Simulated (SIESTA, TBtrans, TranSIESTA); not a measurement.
**7 atomic layers of Si(001) between NiSi2(001) leads (relaxed at zero bias, lead layers held): electron transport**

Aim: how much does the transmission of 7 atomic layers of Si(001) between NiSi2(001) leads (relaxed at zero bias, lead layers held) hang on the level of theory, and what does each level cost? The current runs along the third cell vector; the first and last atoms are layers of the leads.

Main program and level: SIESTA 5.4.2, TranSIESTA 5.4.2 and TBtrans 5.4.2; PBE, numerical atomic orbitals (DZP), PseudoDojo norm-conserving files converted to PSML; other levels are named step by step, in the first sound run; inputs show where later runs differ.

## Step 1: The starting structure

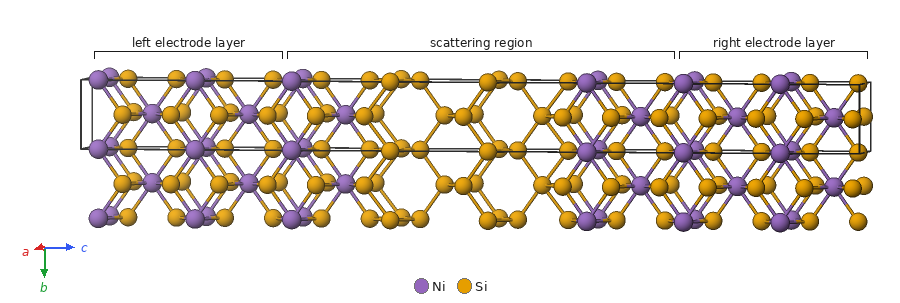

The cell as given, from the side, with the c axis across the page (nickel purple, silicon orange). 1×2×1 cells are drawn. Some periodic images of atoms are drawn too.

The cell holds 45 atoms: 12 Ni and 33 Si. Cell: a = 3.847 Å, b = 3.847 Å, c = 43.805 Å, α = 90.0°, β = 90.0°, γ = 90.0°. Regions: left electrode layer, 12 atoms (4 Ni and 8 Si); scattering region, 21 atoms (4 Ni and 17 Si); right electrode layer, 12 atoms (4 Ni and 8 Si). The structure's axis is c.

## Step 2: Relaxation with the leads held

Contact distances set the coupling to the leads, so they are relaxed before any transport step; the lead layers are held so that they stay copies of the electrode cell.

The input, RELAX.fdf:

```
SystemLabel RELAX
NumberOfAtoms 45
NumberOfSpecies 2
%block ChemicalSpeciesLabel
  1 28 Ni
  2 14 Si
%endblock ChemicalSpeciesLabel
LatticeConstant 1.0 Ang
%block LatticeVectors
  3.846661 0.000000 0.000000
  0.000000 3.846661 0.000000
  0.000000 0.000000 43.805500
%endblock LatticeVectors
AtomicCoordinatesFormat Ang
%block AtomicCoordinatesAndAtomicSpecies
  0.000000 0.000000 0.680000 1
  1.923330 0.000000 2.040000 2
  0.000000 1.923330 2.040000 2
  1.923330 1.923330 3.400000 1
  1.923330 0.000000 4.760000 2
  0.000000 1.923330 4.760000 2
  0.000000 0.000000 6.120000 1
  1.923330 0.000000 7.480000 2
  0.000000 1.923330 7.480000 2
  1.923330 1.923330 8.840000 1
  1.923330 0.000000 10.200000 2
  0.000000 1.923330 10.200000 2
  0.000000 0.000000 11.560000 1
  1.923330 0.000000 12.920000 2
  0.000000 1.923330 12.920000 2
  1.923330 1.923330 14.280000 1
  1.923330 0.000000 15.640000 2
  0.000000 1.923330 15.640000 2
  0.000000 0.000000 17.100000 2
  1.923330 0.000000 18.474250 2
  1.923330 1.923330 19.848500 2
  0.000000 1.923330 21.222750 2
  0.000000 0.000000 22.597000 2
  1.923330 0.000000 23.971250 2
  1.923330 1.923330 25.345500 2
  1.923330 0.000000 26.805500 2
  0.000000 1.923330 26.805500 2
  0.000000 0.000000 28.165500 1
  1.923330 0.000000 29.525500 2
  0.000000 1.923330 29.525500 2
  1.923330 1.923330 30.885500 1
  1.923330 0.000000 32.245500 2
  0.000000 1.923330 32.245500 2
  0.000000 0.000000 33.605500 1
  1.923330 0.000000 34.965500 2
  0.000000 1.923330 34.965500 2
  1.923330 1.923330 36.325500 1
  1.923330 0.000000 37.685500 2
  0.000000 1.923330 37.685500 2
  0.000000 0.000000 39.045500 1
  1.923330 0.000000 40.405500 2
  0.000000 1.923330 40.405500 2
  1.923330 1.923330 41.765500 1
  1.923330 0.000000 43.125500 2
  0.000000 1.923330 43.125500 2
%endblock AtomicCoordinatesAndAtomicSpecies
XC.Functional GGA
XC.Authors PBE
PAO.BasisSize DZP
PAO.EnergyShift 0.01 Ry
PAO.SplitNorm 0.15
Mesh.Cutoff 250 Ry
ElectronicTemperature 800 K
Spin non-polarized
MaxSCFIterations 70
SCF.MustConverge true
SCF.DM.Tolerance 0.001
SCF.H.Tolerance 0.01 eV
SCF.Mixer.Method Pulay
SCF.Mixer.Weight 0.05
SCF.Mixer.History 10
WriteMullikenPop 1
%block kgrid.MonkhorstPack
  5 0 0 0.0
  0 5 0 0.0
  0 0 1 0.0
%endblock kgrid.MonkhorstPack
MD.TypeOfRun Broyden
MD.Steps 16
MD.MaxForceTol 0.08 eV/Ang
MD.MaxDispl 0.15 Ang
Geometry.Must.Converge false
WriteForces true
WriteMDXmol true
%block Geometry.Constraints
  atom [1 -- 12]
  atom [34 -- 45]
%endblock Geometry.Constraints
```

Started as:

```sh
$ OMP_NUM_THREADS=1 mpirun -n 8 siesta RELAX.fdf > relax.out
```

Output:

```text
[set-up: chosen lines alone; mixer, timer, moment and ruler lines and repeats of a warning are left out throughout]
                           *  WELCOME TO SIESTA  *
reinit: Reading from file RELAX.fdf
reinit: System Label: RELAX
Semicore shell(s) with  8 electrons included in the valence for Ni
%block PAO.Basis                 # Define Basis set
# WARNING: This information might be incomplete!
Ni                    5                    # Species label, number of l-shells
 n=3   0   1                         # n, l, Nzeta
   2.208
   1.000
 n=4   0   2                         # n, l, Nzeta
   6.167      4.453
   1.000      1.000
 n=3   1   1                         # n, l, Nzeta
   2.442
   1.000
 n=4   1   1                         # n, l, Nzeta
   6.167
   1.000
 n=3   2   2                         # n, l, Nzeta
   3.774      2.322
   1.000      1.000
Si                    2                    # Species label, number of l-shells
 n=3   0   2                         # n, l, Nzeta
   5.392      3.847
   1.000      1.000
 n=3   1   2 P   1                   # n, l, Nzeta, Polarization, NzetaPol
   6.844      4.952
   1.000      1.000
%endblock PAO.Basis
siesta: System type = bulk
initatomlists: Number of atoms, orbitals, and projectors:     45   657   810
redata: Spin configuration                          = none
redata: Mesh Cutoff                                 =   250.0000 Ry
redata: Max. number of SCF Iter                     =       70
Total number of electrons:   348.000000
siesta: k-grid: Number of k-points = 13
  [ 1 -- 12 ]
  [ 34 -- 45 ]
                        Begin Broyden opt. move =      0
Attempting to read DM from file... Failed...
InitMesh: MESH = 40 x 40 x 432 = 691200
InitMesh: Mesh cutoff (required, used) =   250.000   268.789 Ry
[...]
iscf     Eharris(eV)        E_KS(eV)     FreeEng(eV)     dDmax    Ef(eV) dHmax(eV)
   scf:    1   -56007.205904   -57773.813618   -57774.044737  1.698993 -2.730139159.781100
   scf:    2    81939.969089   -13952.980761   -13953.373646  1.649680 -3.768489**********
   scf:    3   -55434.116950   -58328.539381   -58328.759276  1.792196 -3.369870101.293351
   scf:    4   -58557.007124   -58506.979001   -58507.163740  0.238495 -3.236447 32.629796
   scf:    5   -58591.047424   -58562.087094   -58562.268038  0.108501 -3.492222  9.277216
   scf:    6   -58577.492148   -58575.420134   -58575.628109  0.068787 -3.721935 12.901283
   scf:    7   -58576.904424   -58576.427883   -58576.636137  0.007837 -3.733762 11.467946
   scf:    8   -58579.621453   -58578.377395   -58578.586670  0.010783 -3.754390  6.450124
   scf:    9   -58578.850308   -58579.241914   -58579.452482  0.017202 -3.762052  2.311079
   scf:   10   -58579.358858   -58579.301683   -58579.512540  0.005325 -3.762750  2.032829
   scf:   11   -58579.418964   -58579.501528   -58579.715362  0.039992 -3.769383  2.300297
   scf:   12   -58579.592317   -58579.604234   -58579.820305  0.009113 -3.777115  0.513346
[... 81 or more further cycles, with the geometry moves between them ...]
   scf:    4   -58516.850380   -58559.239546   -58559.463850  0.069897 -3.849400 40.011058
   scf:    5   -58579.796701   -58578.112857   -58578.337583  0.048920 -3.816254 10.821573
   scf:    6   -58579.919260   -58579.109320   -58579.334059  0.002694 -3.807894  7.478923
   scf:    7   -58580.296551   -58579.877873   -58580.102789  0.003431 -3.797405  2.844329
   scf:    8   -58579.897501   -58579.995775   -58580.220422  0.002655 -3.789563  0.838299
   scf:    9   -58580.003471   -58580.008613   -58580.233335  0.000726 -3.790670  0.184492
   scf:   10   -58580.008924   -58580.008848   -58580.233536  0.000305 -3.790167  0.182775
   scf:   11   -58580.006123   -58580.008748   -58580.233381  0.000243 -3.789320  0.219297
   scf:   12   -58580.009531   -58580.009448   -58580.234108  0.000123 -3.789717  0.021674
   scf:   13   -58580.009442   -58580.009446   -58580.234113  0.000070 -3.789769  0.021293
   scf:   14   -58580.009418   -58580.009439   -58580.234121  0.000085 -3.789919  0.011079
   scf:   15   -58580.009439   -58580.009440   -58580.234123  0.000017 -3.789927  0.001966
SCF Convergence by DM+H criterion
max |DM_out - DM_in|         :     0.0000171197
max |H_out - H_in|      (eV) :     0.0019657605
SCF cycle converged after 15 iterations
[...]
siesta: E_KS(eV) =           -58580.0094
[...]
Max    0.067533    constrained
[...]
outcoor: Relaxed atomic coordinates (Ang):
[...]
siesta: Final energy (eV):
siesta:  Band Struct. =   -9771.161302
siesta:       Kinetic =   27217.975115
siesta:       Hartree =   88941.646038
siesta:         Edftu =       0.000000
siesta:       Eso     =       0.000000
siesta:    Ext. field =       0.000000
siesta:         Exch. =   -7875.075610
siesta:         Corr. =    -544.614203
siesta:     Bulk bias =       0.000000
siesta:   Exch.-corr. =   -8419.689814
siesta:  Ion-electron = -206122.724485
siesta:       Ion-ion =   39802.783707
siesta:       Ekinion =       0.000000
siesta: D3 dispersion =       0.000000
siesta:         Total =  -58580.009440
siesta:         Fermi =      -3.789927
[...]
WARNING: BASIS_ENTHALPY and BASIS_HARRIS_ENTHALPY files are deprecated. They will be removed in future releases.
[...]
Job completed
Job completed
```

The job ended after 8 min (8 MPI ranks of Arm Neoverse V2, shared host; peak memory 2 GiB).

Step by step:

| step | energy less that of the first step (eV) |
| --- | --- |
| 1 | 0.0000 |
| 2 | -0.1323 |
| 3 | -0.3112 |
| 4 | -0.3473 |
| 5 | -0.3543 |
| 6 | -0.3592 |

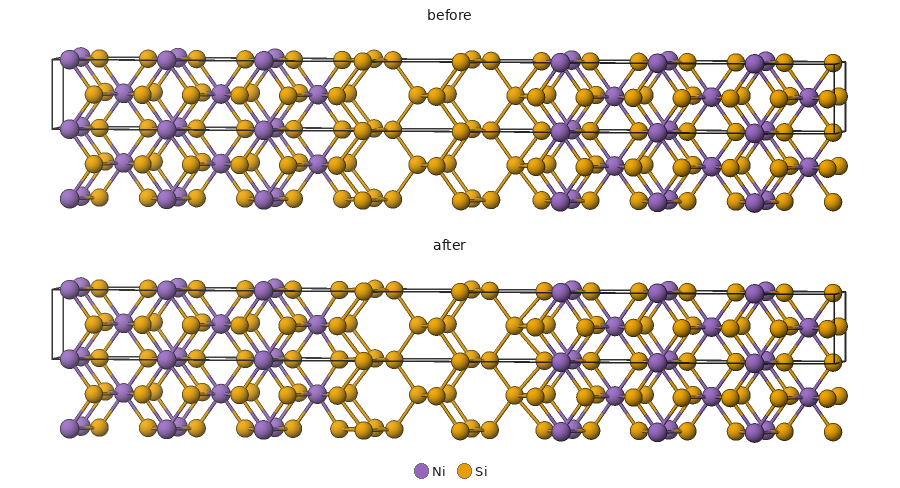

Before and after, at one scale.

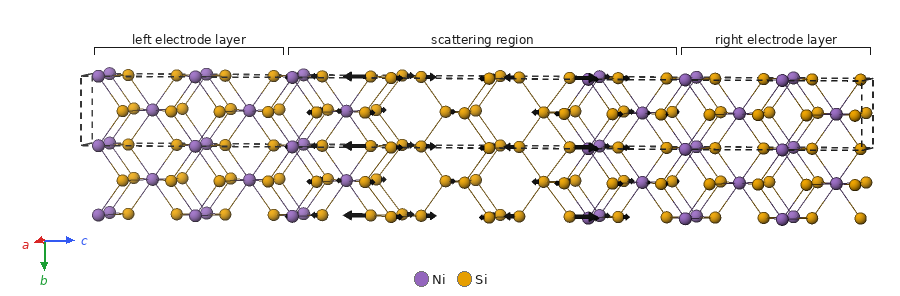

Displacements in the relaxation, exaggerated; the longest in the cell stands for 0.16 Å. 1×2×1 cells are drawn. Some periodic images of atoms are drawn too.

The atoms that moved most (Å):

| atom | dx | dy | dz | length |
| --- | --- | --- | --- | --- |
| Si17 | 0.000 | 0.000 | -0.165 | 0.165 |
| Si26 | 0.000 | 0.000 | 0.164 | 0.164 |
| Si20 | 0.000 | 0.000 | 0.077 | 0.077 |
| Si24 | 0.000 | 0.000 | -0.077 | 0.077 |
| Si19 | 0.000 | 0.000 | 0.053 | 0.053 |
| Si25 | 0.000 | 0.000 | -0.053 | 0.053 |
| Si29 | 0.000 | 0.000 | 0.050 | 0.050 |
| Si14 | 0.000 | 0.000 | -0.048 | 0.048 |

Numbers from this step:

| Quantity | Value |
| --- | --- |
| free energy | -58580.2341 eV |
| Fermi energy | -3.790 eV |
| orbitals | 657 |
| largest force component on a free atom | 0.06753 eV/Å |
| geometry steps | 7 |

The path lists 6 of the run's 7 geometries; the energy of the last one is missing from the table. From the first geometry to the last the energy changes by -0.364 eV.

## Step 3: One principal layer of the lead

This step: PBE, numerical atomic orbitals (DZP), PseudoDojo norm-conserving files converted to PSML; periodic bulk run (SIESTA 5.4.2).

System of this step: principal layer of the lead. The structure is cubic, space group Fm-3m (No. 225). Conventional cell: a = 5.440 Å, b = 5.440 Å, c = 5.440 Å, α = 90.00°, β = 90.00°, γ = 90.00°. Nearest to Ni lie 8 Si at 2.36 Å. Nearest to Si lie 4 Ni at 2.36 Å. Farther neighbours are not listed.

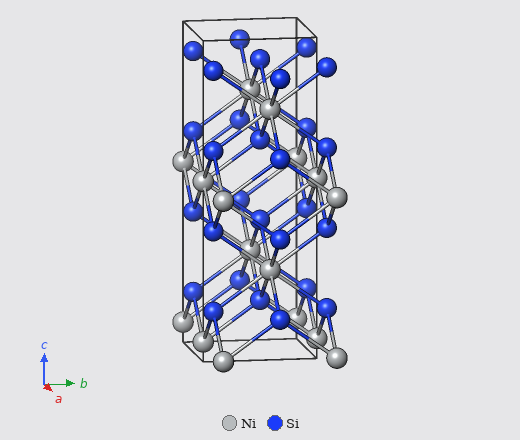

The cell of this step (nickel light grey, silicon blue). 2×1×1 cells are drawn. Some periodic images of atoms are drawn too.

The half-infinite leads enter through self-energies, which come from the Hamiltonian of one bulk principal layer. This run also gives the lead's Fermi level, to which the junction is matched.

The input, ELEC.fdf:

```
SystemLabel ELEC
NumberOfAtoms 12
NumberOfSpecies 2
%block ChemicalSpeciesLabel
  1 28 Ni
  2 14 Si
%endblock ChemicalSpeciesLabel
LatticeConstant 1.0 Ang
%block LatticeVectors
  3.846661 0.000000 0.000000
  0.000000 3.846661 0.000000
  0.000000 0.000000 10.880000
%endblock LatticeVectors
AtomicCoordinatesFormat Ang
%block AtomicCoordinatesAndAtomicSpecies
  0.000000 0.000000 0.680000 1
  1.923330 0.000000 2.040000 2
  0.000000 1.923330 2.040000 2
  1.923330 1.923330 3.400000 1
  1.923330 0.000000 4.760000 2
  0.000000 1.923330 4.760000 2
  0.000000 0.000000 6.120000 1
  1.923330 0.000000 7.480000 2
  0.000000 1.923330 7.480000 2
  1.923330 1.923330 8.840000 1
  1.923330 0.000000 10.200000 2
  0.000000 1.923330 10.200000 2
%endblock AtomicCoordinatesAndAtomicSpecies
XC.Functional GGA
XC.Authors PBE
PAO.BasisSize DZP
PAO.EnergyShift 0.01 Ry
PAO.SplitNorm 0.15
Mesh.Cutoff 300 Ry
ElectronicTemperature 300 K
Spin non-polarized
MaxSCFIterations 200
SCF.MustConverge true
SCF.DM.Tolerance 0.0001
SCF.H.Tolerance 0.001 eV
SCF.Mixer.Method Pulay
SCF.Mixer.Weight 0.05
SCF.Mixer.History 10
WriteMullikenPop 1
%block kgrid.MonkhorstPack
  8 0 0 0.0
  0 8 0 0.0
  0 0 10 0.0
%endblock kgrid.MonkhorstPack
Diag.ParallelOverK true
TS.HS.Save true
TS.DE.Save true
```

Started as:

```sh
$ OMP_NUM_THREADS=1 mpirun -n 8 siesta ELEC.fdf > dzp.lead.out
```

Output:

```text
[set-up: chosen lines alone; mixer, timer, moment and ruler lines and repeats of a warning are left out throughout]
                           *  WELCOME TO SIESTA  *
reinit: Reading from file ELEC.fdf
reinit: System Label: ELEC
Semicore shell(s) with  8 electrons included in the valence for Ni
%block PAO.Basis                 # Define Basis set
# WARNING: This information might be incomplete!
Ni                    5                    # Species label, number of l-shells
 n=3   0   1                         # n, l, Nzeta
   2.208
   1.000
 n=4   0   2                         # n, l, Nzeta
   6.167      4.453
   1.000      1.000
 n=3   1   1                         # n, l, Nzeta
   2.442
   1.000
 n=4   1   1                         # n, l, Nzeta
   6.167
   1.000
 n=3   2   2                         # n, l, Nzeta
   3.774      2.322
   1.000      1.000
Si                    2                    # Species label, number of l-shells
 n=3   0   2                         # n, l, Nzeta
   5.392      3.847
   1.000      1.000
 n=3   1   2 P   1                   # n, l, Nzeta, Polarization, NzetaPol
   6.844      4.952
   1.000      1.000
%endblock PAO.Basis
siesta: System type = bulk
initatomlists: Number of atoms, orbitals, and projectors:     12   180   216
redata: Spin configuration                          = none
redata: Mesh Cutoff                                 =   300.0000 Ry
redata: Max. number of SCF Iter                     =      200
Total number of electrons:   104.000000
siesta: k-grid: Number of k-points = 360
Attempting to read DM from file... Failed...
InitMesh: MESH = 48 x 48 x 120 = 276480
InitMesh: Mesh cutoff (required, used) =   300.000   336.207 Ry
[...]
iscf     Eharris(eV)        E_KS(eV)     FreeEng(eV)     dDmax    Ef(eV) dHmax(eV)
   scf:    1   -18776.787961   -19062.404570   -19062.408566  1.594863 -2.193035 38.087228
   scf:    2   -19206.601953   -19144.824818   -19144.829994  0.200160 -2.546820 21.699972
   scf:    3   -19192.461924   -19181.988329   -19181.996580  0.188252 -3.580093  2.676220
   scf:    4   -19171.288802   -19179.155459   -19179.161689  0.094668 -3.903076  6.006114
   scf:    5   -19183.949341   -19182.151207   -19182.159273  0.053132 -3.775072  2.206729
   scf:    6   -19182.111905   -19182.498151   -19182.507040  0.020708 -3.658124  0.939340
   scf:    7   -19181.458550   -19182.270517   -19182.278720  0.018100 -3.761577  1.890358
   scf:    8   -19182.614906   -19182.573934   -19182.582478  0.012576 -3.691034  0.006246
   scf:    9   -19182.572880   -19182.573544   -19182.582098  0.000415 -3.688796  0.067383
   scf:   10   -19182.573803   -19182.573921   -19182.582462  0.000557 -3.691903  0.015081
mix: Pulay -- inversion failed, > SVD [rank/size] 5 / 9
   scf:   11   -19182.573930   -19182.573937   -19182.582481  0.000116 -3.691266  0.002421
   scf:   12   -19182.573938   -19182.573938   -19182.582481  0.000008 -3.691308  0.001270
   scf:   13   -19182.573938   -19182.573938   -19182.582481  0.000009 -3.691355  0.000035
SCF Convergence by DM+H criterion
max |DM_out - DM_in|         :     0.0000086305
max |H_out - H_in|      (eV) :     0.0000345584
SCF cycle converged after 13 iterations
[...]
siesta: E_KS(eV) =           -19182.5739
[...]
Max    0.000005    constrained
[...]
siesta: Final energy (eV):
siesta:  Band Struct. =   -3128.721390
siesta:       Kinetic =    8946.092934
siesta:       Hartree =    7854.725213
siesta:         Edftu =       0.000000
siesta:       Eso     =       0.000000
siesta:    Ext. field =       0.000000
siesta:         Exch. =   -2513.757836
siesta:         Corr. =    -165.697253
siesta:     Bulk bias =       0.000000
siesta:   Exch.-corr. =   -2679.455088
siesta:  Ion-electron =  -25000.935989
siesta:       Ion-ion =   -8303.001007
siesta:       Ekinion =       0.000000
siesta: D3 dispersion =       0.000000
siesta:         Total =  -19182.573938
siesta:         Fermi =      -3.691355
[...]
WARNING: BASIS_ENTHALPY and BASIS_HARRIS_ENTHALPY files are deprecated. They will be removed in future releases.
[...]
Mulliken Atomic Populations:
Atom #   charge [q] valence [e]  Species
     1     0.340385   17.659615  Ni
     2    -0.170192    4.170192  Si
     3    -0.170192    4.170192  Si
     4     0.340384   17.659616  Ni
     5    -0.170192    4.170192  Si
     6    -0.170192    4.170192  Si
     7     0.340385   17.659615  Ni
     8    -0.170192    4.170192  Si
     9    -0.170192    4.170192  Si
    10     0.340384   17.659616  Ni
    11    -0.170192    4.170192  Si
    12    -0.170192    4.170192  Si
--------------------
 Total    -0.000000
[...]
Job completed
Job completed
```

Run time: 26 s. Hardware: 8 MPI ranks; peak memory 1.7 GiB.

This step gave:

```
free energy                                    : -19182.5825 eV
Fermi energy                                   : -3.691 eV
orbitals                                       : 180
largest coupling past the next principal layer : 0 eV
```

SIESTA lists orbital radii in bohr. The longest on the lead's atoms, 6.84 bohr, is 3.62 Å, so two such orbitals overlap up to 7.24 Å; the nearest atoms of layers two apart are 12.39 Å apart. The projectors of the pseudopotentials let the Hamiltonian reach a little farther than the overlap.

A principal layer may touch only the next one. The stored Hamiltonian has no element past the next layer.

(Continued in part 2 of 4.)

[Logs are printed without paths, hosts, clocks, repeated set-up lines and the standing remarks that a program may print on its own settings, such as how far it seeks lower states.]

[Hosts, paths, dates, database ids (printed as entryN), source tags and the programs' standing remarks are cut or masked in the printed files.]

[The hand estimate by Mott's formula is printed only where it lies within 25 % of the full integral.]
